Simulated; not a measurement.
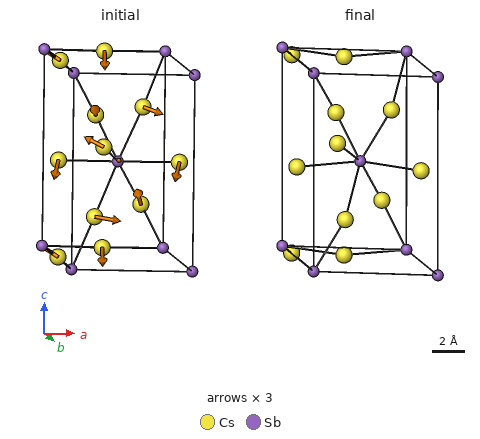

The structure of solid Cs4Sb (a generated structure, set up in P1) (coarse preliminary run) before (left) and after (right) a relaxation, at one scale. The orange arrows give the displacements (the part carried along by the change of the cell is left out), 3 times their true length.

A ball-and-stick model of the cell of the calculation, reduced to other axes, seen from a free direction. Lengths and directions refer to the drawn axes.

Theory: DFT PBE, scalar-relativistic, plane waves, PAW. Set-up: plane-wave cutoff 420 eV; k-point mesh 4 × 4 × 2; occupations gaussian; smearing width 0.2 eV; no spin polarisation; cell and atoms relaxed; force threshold 0.025 eV/Å; at most 60 steps.

Question: Describe what moved and what it gained.

Answer: The run was cut off at its time limit before the relaxation converged, so the last structure is only a point on the way. A Cs atom moves most relative to the cell: 0.62 Å roughly along [−2 1 1]. Largest moves by element: Cs 0.62 Å, Sb 0.11 Å. The drawn cell changes as follows: a 7.799 → 8.016 Å (+2.8 %), b 7.962 → 7.952 Å (−0.1 %), c 12.919 → 12.998 Å (+0.6 %), α 89.0° → 90.9°, β 89.3° → 90.7°, γ 71.4° → 70.1°; the volume changes by +2.4 %. Among the contacts that change: Cs–Sb 3.821 → 4.093 Å, Cs–Sb 3.854 → 4.046 Å, Cs–Sb 3.887 → 4.065 Å, Cs–Sb 4.125 → 3.952 Å. Bond angles that change, for instance: Sb–Cs–Sb 178.8° → 163.6°, Sb–Cs–Sb 178.2° → 163.6°, Sb–Cs–Sb 177.0° → 163.2°. The space group stays P1 (No. 1). After 4 geometry steps the energy has fallen by 13.7 meV per atom. Largest force component: 0.11 eV/Å at the start, 0.044 eV/Å at the end. Pressure: 0.17 GPa at the start and −0.09 GPa at the end.

Run time: the PBE cell relaxation behind this (10 atoms in its input) was stopped at its time limit after 9.4 min of wall time on one thread of Arm Neoverse V2, with a peak memory of 1.1 GiB. The command was `dft run input.yaml --threads 1 --pin off --max-ram 3072MiB --backend cpu --events-out ev --progress --plain --runs-dir out`. The host was shared, so the time is rough. The program was a development build.
